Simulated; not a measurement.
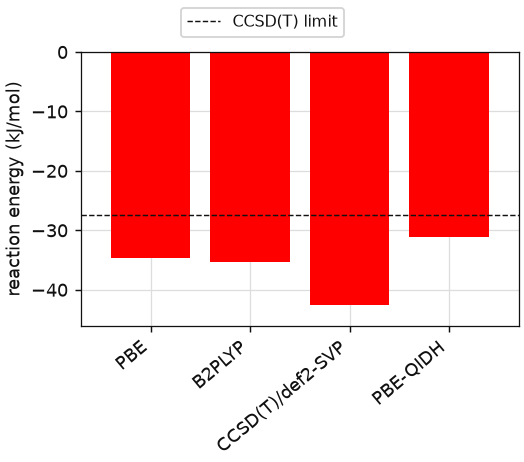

Electronic reaction energy of CH₇ClGeSi ([CH3][GeH]([SiH3])[Cl]) + H₂ ([H][H]) → GeSiH₅Cl ([SiH3][GeH2][Cl]) + CH₄ (C) (SMILES in brackets) at several levels (functionals in def2-TZVPP unless a basis is named), isolated molecules at PBE0-D4 triple-zeta geometries, minima by their frequencies, no zero-point or thermal terms. The line is frozen-core CCSD(T) at the basis limit (MP2 extrapolated from triple and quadruple zeta, plus CCSD(T) less MP2 in a smaller set). B2PLYP and PBE-QIDH hold a correlation term that converges slowly with the basis, so part of the distance to the limit is basis error. No dispersion term is added to B2PLYP and PBE-QIDH. The distance of CCSD(T)/def2-SVP to the limit includes basis error.

Q: What range do the values span, the line included?

A: From −42.6 kJ/mol (CCSD(T)/def2-SVP) to −27.5 kJ/mol (CCSD(T) limit).

Q: What do zero-point energy and temperature add?

A: Zero-point change 15.0 kJ/mol; at 298.15 K and 1 bar the CCSD(T) limit plus thermal terms gives an enthalpy of reaction of −16.3 and a free energy of −21.1 kJ/mol (harmonic PBE0-D4 modes, ideal gas).

Known limits of this run: no scalar relativity up to krypton; outer-core shells are correlated without core-valence functions, which makes the correlated values less sure.
